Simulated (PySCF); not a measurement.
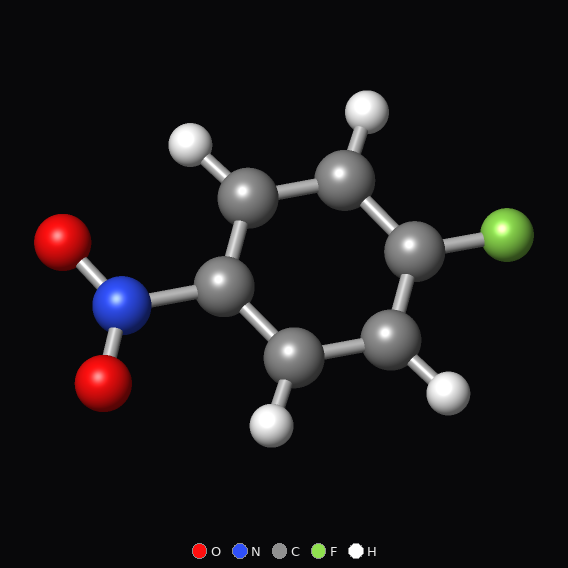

The computed structure is the end point of a PBE0-D3(BJ)/def2-SVP optimisation. No frequency run is at hand to confirm it as a minimum.

Draw it as a skeletal formula.

SMILES: O=[N+]([O-])c1ccc(F)cc1

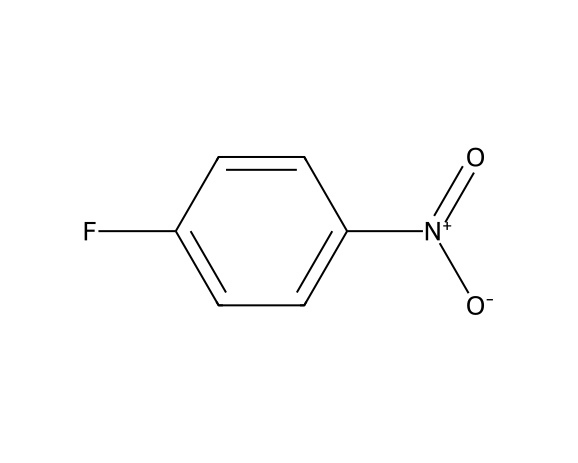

The PBE0-D3(BJ)/def2-SVP geometry optimisation behind this (14 atoms in its input) needed 81 s of wall time on one thread of Arm Neoverse V1, with a peak memory of 0.64 GiB. The host was shared with other jobs, which can slow a run.
